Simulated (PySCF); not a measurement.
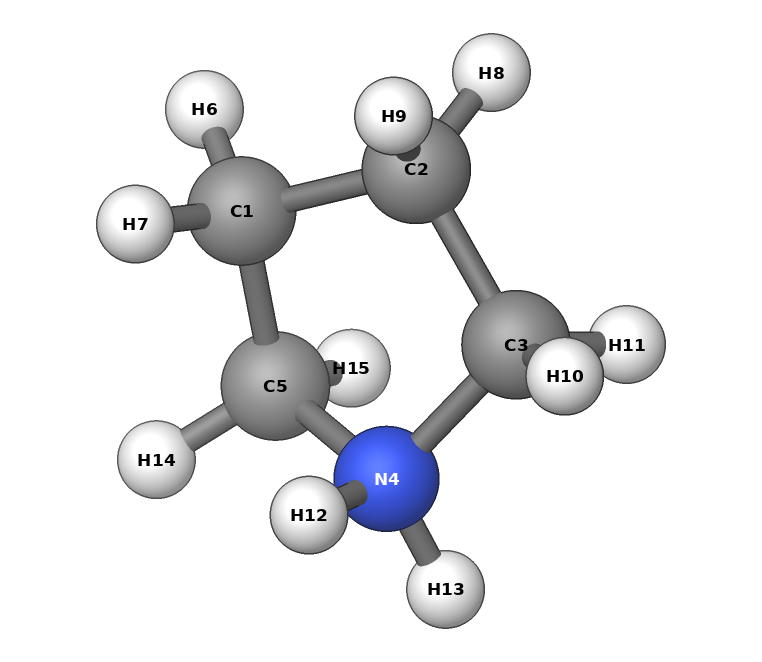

Charge +1, singlet. Computed geometry: GFN2-xTB optimisation. No frequency run is at hand to confirm it as a minimum. Level of theory: delta-SCF UKS SCAN, pcX-2 on the ionised atom, pcseg-1 elsewhere, spin-free X2C (PySCF 2.14.0).

Give the core-electron binding energies (to vacuum) of C1 1s, C3 1s, N4 1s.

```csv
atom,level,binding energy (eV)
C1,1s,295.7
C3,1s,297.4
N4,1s,414.1
```

The PySCF run behind this (15 atoms in its input) needed 22 s of wall time on one thread (processor not recorded).
